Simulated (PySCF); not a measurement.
# CaH3⁻ at other levels of theory, part 2 of 2

PySCF 2.14.0; each run moves one setting of the base script, with the edits that it forces. Earlier steps stand in the parts before.

**6. Geometry optimisation**

Run 4 changes step after the SCF: mp2 → optimize.

File input.py:

```python
from pyscf import gto, scf
from pyscf.geomopt.geometric_solver import optimize

mol = gto.M(
    atom='Ca 0 0 0; H 2.134 0 0; H -1.067 1.8481 0; H -1.067 -1.8481 0',
    basis='x2c-tzvpall',
    charge=-1,
    spin=0,
    verbose=4,
)
mf = scf.RHF(mol)
mf = mf.sfx2c1e()
mf.kernel()
mol_eq = optimize(mf, maxsteps=30)
print('optimised geometry (angstrom)')
print(mol_eq.tostring('raw'))
print('orbital energies (hartree):', mf.mo_energy[..., max(0, mol.nelec[1]-3):mol.nelec[0]+3].round(4))
```

Launch:

```
> OMP_NUM_THREADS=1 python input.py
```

What it wrote:

```text
[... 42 set-up lines left out, the same as in an earlier log ...]
init E= -680.816014938502
  HOMO = -0.254102739386054  LUMO = 0.0132182606827582  gap/eV = 7.27417
cycle= 1 E= -681.296265947901  delta_E= -0.48  |g|= 0.196  |ddm|= 1.57
  HOMO = -0.131115288678354  LUMO = 0.169510088394393  gap/eV = 8.18043
cycle= 2 E= -681.324404401496  delta_E= -0.0281  |g|= 0.0456  |ddm|= 0.468
  HOMO = -0.154136265341249  LUMO = 0.165723235884224  gap/eV = 8.70382
cycle= 3 E= -681.326796099849  delta_E= -0.00239  |g|= 0.0102  |ddm|= 0.158
  HOMO = -0.153670382837081  LUMO = 0.165500932630767  gap/eV = 8.68509
cycle= 4 E= -681.326942660766  delta_E= -0.000147  |g|= 0.00203  |ddm|= 0.0345
  HOMO = -0.153452978489338  LUMO = 0.1654955714235  gap/eV = 8.67903
cycle= 5 E= -681.326947757083  delta_E= -5.1e-06  |g|= 0.000463  |ddm|= 0.00479
  HOMO = -0.153380765948973  LUMO = 0.165504197231125  gap/eV = 8.67730
cycle= 6 E= -681.326947941814  delta_E= -1.85e-07  |g|= 5.11e-05  |ddm|= 0.00141
  HOMO = -0.153381952305871  LUMO = 0.165503104217125  gap/eV = 8.67730
cycle= 7 E= -681.326947943689  delta_E= -1.87e-09  |g|= 7.64e-06  |ddm|= 0.000208
  HOMO = -0.153382756266868  LUMO = 0.165503578894164  gap/eV = 8.67734
cycle= 8 E= -681.326947943729  delta_E= -4.07e-11  |g|= 1.46e-06  |ddm|= 1.86e-05
  HOMO = -0.153382498342718  LUMO = 0.165503573326673  gap/eV = 8.67733
Extra cycle  E= -681.326947943731  delta_E= -1.59e-12  |g|= 5.76e-07  |ddm|= 2.31e-06
converged SCF energy = -681.326947943731
Create scanner for <class 'pyscf.grad.rhf.Gradients'>
Create scanner for <class 'pyscf.x2c.sfx2c1e.sfX2C1eRHF'>
input.py

Current date and time:

#|     Arguments passed to driver run_optimizer():      |#
logIni                    <dir>
maxiter                   30
----------------------------------------------------------
Custom engine selected.
Bonds will be generated from interatomic distances less than 1.20 times sum of covalent radii
12 internal coordinates being used (instead of 12 Cartesians)
Internal coordinate system (atoms numbered from 1):
Distance 1-2
Distance 1-3
Distance 1-4
Angle 2-1-4
Angle 3-1-4
Out-of-Plane 1-2-3-4
Translation-X 1-4
Translation-Y 1-4
Translation-Z 1-4
Rotation-A 1-4
Rotation-B 1-4
Rotation-C 1-4
> ===== Optimization Info: ====
> Job type: Energy minimization
> Maximum number of optimization cycles: 30
> Initial / maximum trust radius (Angstrom): 0.100 / 0.300
> Convergence Criteria:
> Will converge when all 5 criteria are reached:
>  |Delta-E| < 1.00e-06
>  RMS-Grad  < 3.00e-04
>  Max-Grad  < 4.50e-04
>  RMS-Disp  < 1.20e-03
>  Max-Disp  < 1.80e-03
> === End Optimization Info ===

Geometry optimization cycle 1
Cartesian coordinates (Angstrom)
 Atom        New coordinates             dX        dY        dZ
  Ca   0.000000   0.000000   0.000000    0.000000  0.000000  0.000000
   H   2.134000   0.000000   0.000000    0.000000  0.000000  0.000000
   H  -1.067000   1.848100   0.000000    0.000000  0.000000  0.000000
   H  -1.067000  -1.848100   0.000000    0.000000  0.000000  0.000000

WARN: Mole.unit (angstrom) is changed to Bohr

New geometry
   1 Ca     0.000000000000   0.000000000000   0.000000000000 AA    0.000000000000   0.000000000000   0.000000000000 Bohr
   2 H      2.134000000000   0.000000000000   0.000000000000 AA    4.032675549822   0.000000000000   0.000000000000 Bohr
   3 H     -1.067000000000   1.848100000000   0.000000000000 AA   -2.016337774911   3.492402850809   0.000000000000 Bohr
   4 H     -1.067000000000  -1.848100000000   0.000000000000 AA   -2.016337774911  -3.492402850809   0.000000000000 Bohr

******** <class 'pyscf.scf.hf.sfX2C1eRHF_Scanner'> ********
method = sfX2C1eRHF_Scanner
initial guess = minao
damping factor = 0
level_shift factor = 0
DIIS = <class 'pyscf.scf.diis.CDIIS'>
diis_start_cycle = 1
diis_space = 8
diis_damp = 0
SCF conv_tol = 1e-09
SCF conv_tol_grad = None
SCF max_cycles = 50
direct_scf = True
direct_scf_tol = 1e-13

******** <class 'pyscf.x2c.sfx2c1e.SpinFreeX2CHelper'> ********
approx = 1e
xuncontract = 1
Set gradient conv threshold to 3.16228e-05
init E= -681.326947943731
  HOMO = -0.153382467853838  LUMO = 0.165503589521918  gap/eV = 8.67733
cycle= 1 E= -681.326947943731  delta_E=    0  |g|= 2.35e-07  |ddm|= 7.55e-07
  HOMO = -0.153382463989175  LUMO = 0.165503594223394  gap/eV = 8.67733
Extra cycle  E= -681.326947943731  delta_E= 3.41e-13  |g|= 9.73e-08  |ddm|= 2.83e-07
converged SCF energy = -681.326947943731

******** <class 'pyscf.grad.rhf.Gradients_Scanner'> for <class 'pyscf.scf.hf.sfX2C1eRHF_Scanner'> ********
unit = Eh/Bohr
--------------- sfX2C1eRHF_Scanner gradients ---------------
         x                y                z
0 Ca     0.0000001153     0.0000000000    -0.0000000000
1 H    -0.0045762912    -0.0000000000    -0.0000000000
2 H     0.0022880879    -0.0039630630     0.0000000000
3 H     0.0022880879     0.0039630630     0.0000000000
----------------------------------------------
cycle 1: E = -681.326947944  dE = -681.327  norm(grad) = 0.00792621
Step    0 : Gradient = 3.963e-03/4.576e-03 (rms/max) Energy = -681.3269479437
Hessian Eigenvalues: 4.50000e-02 4.51985e-02 4.51985e-02 ... 5.00000e-02 1.60000e-01 1.60000e-01

Geometry optimization cycle 2
Cartesian coordinates (Angstrom)
 Atom        New coordinates             dX        dY        dZ
  Ca  -0.000000   0.000000   0.000000   -0.000000  0.000000  0.000000
   H   2.187578  -0.000000   0.000000    0.053578 -0.000000  0.000000
   H  -1.093789   1.894499  -0.000000   -0.026789  0.046399 -0.000000
   H  -1.093789  -1.894499  -0.000000   -0.026789 -0.046399 -0.000000
New geometry
   1 Ca    -0.000000219235   0.000000085345   0.000000000020 AA   -0.000000414294   0.000000161279   0.000000000038 Bohr
   2 H      2.187578136852  -0.000000142228   0.000000000004 AA    4.133923554736  -0.000000268773   0.000000000008 Bohr
   3 H     -1.093789057380   1.894498848545  -0.000000000015 AA   -2.066961756495   3.580083967054  -0.000000000029 Bohr
   4 H     -1.093788860236  -1.894498791662  -0.000000000009 AA   -2.066961383947  -3.580083859560  -0.000000000018 Bohr

******** <class 'pyscf.scf.hf.sfX2C1eRHF_Scanner'> ********
method = sfX2C1eRHF_Scanner
initial guess = minao
damping factor = 0
level_shift factor = 0
DIIS = <class 'pyscf.scf.diis.CDIIS'>
diis_start_cycle = 1
diis_space = 8
diis_damp = 0
SCF conv_tol = 1e-09
SCF conv_tol_grad = None
SCF max_cycles = 50
direct_scf = True
direct_scf_tol = 1e-13

******** <class 'pyscf.x2c.sfx2c1e.SpinFreeX2CHelper'> ********
approx = 1e
xuncontract = 1
Set gradient conv threshold to 3.16228e-05
init E= -681.324287350921
  HOMO = -0.155456109806385  LUMO = 0.16260002664997  gap/eV = 8.65475
cycle= 1 E= -681.327491205105  delta_E= -0.0032  |g|= 0.00586  |ddm|= 0.0274
  HOMO = -0.153822899556769  LUMO = 0.164205630420772  gap/eV = 8.65400
cycle= 2 E= -681.327507396228  delta_E= -1.62e-05  |g|= 0.00149  |ddm|= 0.0088
  HOMO = -0.154062861521059  LUMO = 0.164189602998742  gap/eV = 8.66009
cycle= 3 E= -681.327509016929  delta_E= -1.62e-06  |g|= 0.000577  |ddm|= 0.00231
  HOMO = -0.154157286368079  LUMO = 0.164173291271756  gap/eV = 8.66222
cycle= 4 E= -681.327509341451  delta_E= -3.25e-07  |g|= 0.000105  |ddm|= 0.00139
  HOMO = -0.15413412422595  LUMO = 0.164177167524583  gap/eV = 8.66169
cycle= 5 E= -681.327509350719  delta_E= -9.27e-09  |g|= 1.04e-05  |ddm|= 0.000287
  HOMO = -0.154133648239783  LUMO = 0.164177517256924  gap/eV = 8.66169
cycle= 6 E= -681.327509350766  delta_E= -4.76e-11  |g|= 1.13e-06  |ddm|= 2.04e-05
  HOMO = -0.154133781547443  LUMO = 0.164177503918093  gap/eV = 8.66169
Extra cycle  E= -681.327509350767  delta_E= -1.02e-12  |g|= 3.71e-07  |ddm|= 2.39e-06
converged SCF energy = -681.327509350767

******** <class 'pyscf.grad.rhf.Gradients_Scanner'> for <class 'pyscf.scf.hf.sfX2C1eRHF_Scanner'> ********
unit = Eh/Bohr
--------------- sfX2C1eRHF_Scanner gradients ---------------
         x                y                z
0 Ca    -0.0000000077     0.0000000057     0.0000000000
1 H     0.0007421419    -0.0000000035    -0.0000000000
2 H    -0.0003710685     0.0006427235    -0.0000000000
3 H    -0.0003710657    -0.0006427256    -0.0000000000
----------------------------------------------
cycle 2: E = -681.327509351  dE = -0.000561407  norm(grad) = 0.00128544
Step    1 : Displace = 4.640e-02/5.358e-02 (rms/max) Trust = 1.000e-01 (=) Grad = 6.427e-04/7.421e-04 (rms/max) E (change) = -681.3275093508 (-5.614e-04) Quality = 0.808
Hessian Eigenvalues: 4.50000e-02 4.51985e-02 4.51986e-02 ... 5.25287e-02 1.60000e-01 1.60000e-01

Geometry optimization cycle 3
Cartesian coordinates (Angstrom)
 Atom        New coordinates             dX        dY        dZ
  Ca  -0.000000   0.000000  -0.000000    0.000000 -0.000000 -0.000000
   H   2.180102  -0.000000   0.000000   -0.007476 -0.000000  0.000000
   H  -1.090051   1.888024  -0.000000    0.003738 -0.006475  0.000000
   H  -1.090051  -1.888024  -0.000000    0.003738  0.006475  0.000000
New geometry
   1 Ca    -0.000000169602   0.000000084265  -0.000000000004 AA   -0.000000320502   0.000000159238  -0.000000000008 Bohr
   2 H      2.180101812119  -0.000000143378   0.000000000016 AA    4.119795348574  -0.000000270946   0.000000000031 Bohr
   3 H     -1.090050921139   1.888023952981  -0.000000000007 AA   -2.059897702782   3.567848187753  -0.000000000013 Bohr
   4 H     -1.090050721379  -1.888023893865  -0.000000000005 AA   -2.059897325290  -3.567848076039  -0.000000000010 Bohr

******** <class 'pyscf.scf.hf.sfX2C1eRHF_Scanner'> ********
method = sfX2C1eRHF_Scanner
initial guess = minao
damping factor = 0
level_shift factor = 0
DIIS = <class 'pyscf.scf.diis.CDIIS'>
diis_start_cycle = 1
diis_space = 8
diis_damp = 0
SCF conv_tol = 1e-09
SCF conv_tol_grad = None
SCF max_cycles = 50
direct_scf = True
direct_scf_tol = 1e-13

******** <class 'pyscf.x2c.sfx2c1e.SpinFreeX2CHelper'> ********
approx = 1e
xuncontract = 1
Set gradient conv threshold to 3.16228e-05
init E= -681.328138452306
  HOMO = -0.15380167776151  LUMO = 0.164624343547064  gap/eV = 8.66481
cycle= 1 E= -681.327525822596  delta_E= 0.000613  |g|= 0.000777  |ddm|= 0.00373
  HOMO = -0.15409037990992  LUMO = 0.164358759936628  gap/eV = 8.66544
cycle= 2 E= -681.32752612875  delta_E= -3.06e-07  |g|= 0.000198  |ddm|= 0.00118
  HOMO = -0.154050035914726  LUMO = 0.16436340706427  gap/eV = 8.66447
cycle= 3 E= -681.327526159206  delta_E= -3.05e-08  |g|= 7.67e-05  |ddm|= 0.000311
  HOMO = -0.154036429435979  LUMO = 0.164366138216679  gap/eV = 8.66418
cycle= 4 E= -681.327526164868  delta_E= -5.66e-09  |g|= 1.46e-05  |ddm|= 0.000179
  HOMO = -0.154039830968253  LUMO = 0.16436550858843  gap/eV = 8.66425
cycle= 5 E= -681.327526165049  delta_E= -1.81e-10  |g|= 1.5e-06  |ddm|= 4.08e-05
  HOMO = -0.154039873483013  LUMO = 0.164365462439976  gap/eV = 8.66425
Extra cycle  E= -681.32752616505  delta_E= -7.96e-13  |g|= 4.71e-07  |ddm|= 2.18e-06
converged SCF energy = -681.32752616505

******** <class 'pyscf.grad.rhf.Gradients_Scanner'> for <class 'pyscf.scf.hf.sfX2C1eRHF_Scanner'> ********
unit = Eh/Bohr
--------------- sfX2C1eRHF_Scanner gradients ---------------
         x                y                z
0 Ca    -0.0000000097     0.0000000053     0.0000000000
1 H     0.0000487153    -0.0000000034     0.0000000000
2 H    -0.0000243543     0.0000421916    -0.0000000000
3 H    -0.0000243514    -0.0000421935    -0.0000000000
----------------------------------------------
cycle 3: E = -681.327526165  dE = -1.68143e-05  norm(grad) = 8.43784e-05
Step    2 : Displace = 6.475e-03/7.476e-03 (rms/max) Trust = 1.414e-01 (+) Grad = 4.219e-05/4.872e-05 (rms/max) E (change) = -681.3275261651 (-1.681e-05) Quality = 1.069
Hessian Eigenvalues: 4.50000e-02 4.51985e-02 4.51986e-02 ... 5.00000e-02 1.60000e-01 1.60000e-01

Geometry optimization cycle 4
Cartesian coordinates (Angstrom)
 Atom        New coordinates             dX        dY        dZ
  Ca  -0.000000   0.000000  -0.000000    0.000000 -0.000000 -0.000000
   H   2.179577  -0.000000  -0.000000   -0.000525  0.000000 -0.000000
   H  -1.089788   1.887569   0.000000    0.000263 -0.000455  0.000000
   H  -1.089788  -1.887569   0.000000    0.000263  0.000455  0.000000
New geometry
   1 Ca    -0.000000116109   0.000000065280  -0.000000000022 AA   -0.000000219413   0.000000123362  -0.000000000042 Bohr
   2 H      2.179576628089  -0.000000112767  -0.000000000005 AA    4.118802894592  -0.000000213098  -0.000000000010 Bohr
   3 H     -1.089788334831   1.887569002542   0.000000000015 AA   -2.059401486575   3.566988456022   0.000000000029 Bohr
   4 H     -1.089788177151  -1.887568955052   0.000000000013 AA   -2.059401188604  -3.566988366280   0.000000000024 Bohr

******** <class 'pyscf.scf.hf.sfX2C1eRHF_Scanner'> ********
method = sfX2C1eRHF_Scanner
initial guess = minao
damping factor = 0
level_shift factor = 0
DIIS = <class 'pyscf.scf.diis.CDIIS'>
diis_start_cycle = 1
diis_space = 8
diis_damp = 0
SCF conv_tol = 1e-09
SCF conv_tol_grad = None
SCF max_cycles = 50
direct_scf = True
direct_scf_tol = 1e-13

******** <class 'pyscf.x2c.sfx2c1e.SpinFreeX2CHelper'> ********
approx = 1e
xuncontract = 1
Set gradient conv threshold to 3.16228e-05
init E= -681.327567947554
  HOMO = -0.154016993617067  LUMO = 0.164396390043761  gap/eV = 8.66447
cycle= 1 E= -681.327526235172  delta_E= 4.17e-05  |g|= 5.5e-05  |ddm|= 0.000263
  HOMO = -0.154036648421545  LUMO = 0.16437817383205  gap/eV = 8.66451
cycle= 2 E= -681.327526236691  delta_E= -1.52e-09  |g|= 1.41e-05  |ddm|= 8.31e-05
  HOMO = -0.15403388512873  LUMO = 0.16437847534647  gap/eV = 8.66444
cycle= 3 E= -681.327526236842  delta_E= -1.51e-10  |g|= 5.45e-06  |ddm|= 2.2e-05
  HOMO = -0.154033296327327  LUMO = 0.164378604062183  gap/eV = 8.66443
Extra cycle  E= -681.327526236867  delta_E= -2.42e-11  |g|= 2.26e-06  |ddm|= 8.91e-06
converged SCF energy = -681.327526236867

******** <class 'pyscf.grad.rhf.Gradients_Scanner'> for <class 'pyscf.scf.hf.sfX2C1eRHF_Scanner'> ********
unit = Eh/Bohr
--------------- sfX2C1eRHF_Scanner gradients ---------------
         x                y                z
0 Ca    -0.0000000069     0.0000000039     0.0000000000
1 H    -0.0000006911    -0.0000000027     0.0000000000
2 H     0.0000003478    -0.0000005968     0.0000000000
3 H     0.0000003502     0.0000005956    -0.0000000000
----------------------------------------------
cycle 4: E = -681.327526237  dE = -7.18165e-08  norm(grad) = 1.19675e-06
Step    3 : Displace = 4.549e-04/5.253e-04 (rms/max) Trust = 2.000e-01 (+) Grad = 5.984e-07/6.911e-07 (rms/max) E (change) = -681.3275262369 (-7.182e-08) Quality = 0.990
Hessian Eigenvalues: 4.50000e-02 4.51985e-02 4.51986e-02 ... 5.00000e-02 1.60000e-01 1.60000e-01
Converged! =D

    #| If this code has benefited your research, please support us by citing: |#
    #| Wang, L.-P.; Song, C.C. (2016) "Geometry optimization made simple with |#
    #| translation and rotation coordinates", J. Chem, Phys. 144, 214108.     |#
    #|                                     |#
optimised geometry (angstrom)
Ca         -0.00000012        0.00000007       -0.00000000
H           2.17957663       -0.00000011       -0.00000000
H          -1.08978833        1.88756900        0.00000000
H          -1.08978818       -1.88756896        0.00000000
orbital energies (hartree): [-0.1904 -0.1534 -0.1534  0.1655  0.2034  0.2054]
```

It took 12 s on 1 thread of Arm Neoverse N1, shared host.

Result: at the starting geometry E(SCF) = -681.326948 Eh (no change), 8 cycles; the optimisation lowers the energy by 0.016 eV.

The steps of the relaxation:

```csv
step,energy from step 1 (hartree)
1,0.000000
2,-0.000561
3,-0.000578
4,-0.000578
```

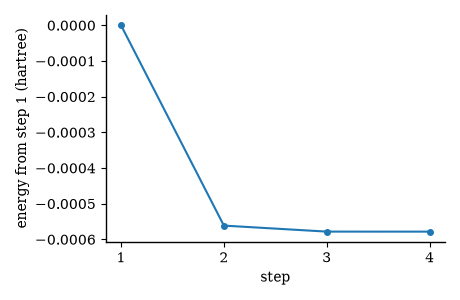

Energy along the relaxation.

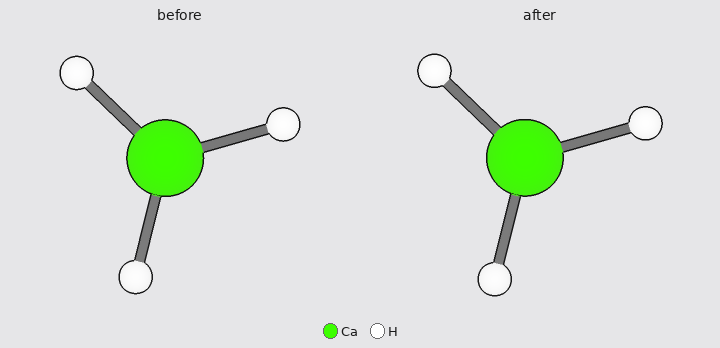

Before and after, at one scale.

Distances of close pairs at the start and the end, largest changes first:

```csv
bond,before (Å),after (Å),change (Å)
Ca1–H2,2.134,2.180,+0.046
Ca1–H4,2.134,2.180,+0.046
Ca1–H3,2.134,2.180,+0.046
```

**7. All runs together**

What follows sums up all 2 parts.

```csv
run,E(SCF) (hartree),from base (eV),cycles,gap (eV),after the SCF
base,-681.326948,0,8,8.68,"MP2 correlation -6.491 eV, core frozen"
mn15l (RKS),-682.470065,not comparable,9,3.33,n/a
frozen orbitals none,-681.326948,0.0000,8,8.68,MP2 correlation -6.984 eV
stability test,-681.326948,0.0000,8,8.68,stable
geometry optimisation,-681.326948,0.0000,8,8.68,-0.016 eV
```

SCF columns refer to the geometry typed in the script.

Wall time on 1 thread of Arm Neoverse N1, shared host, start-up included: base 2.1 s; mn15l (RKS) 6.2 s; frozen orbitals none 1.9 s; stability test 2.6 s; geometry optimisation 12 s.

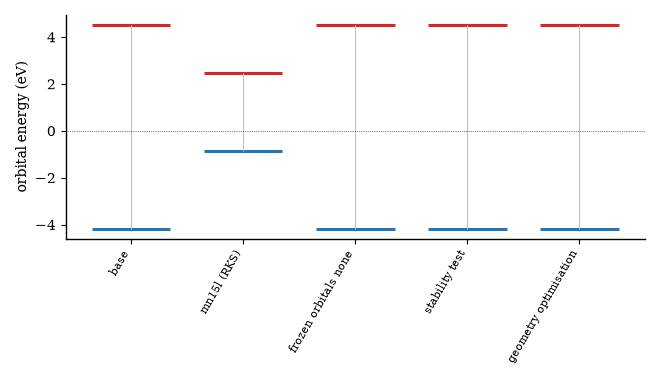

Highest filled (blue) and lowest empty (red) level of each run.

A lower total energy from another functional means nothing by itself. The dearest run is “geometry optimisation”, at 12 s against 2.1 s.
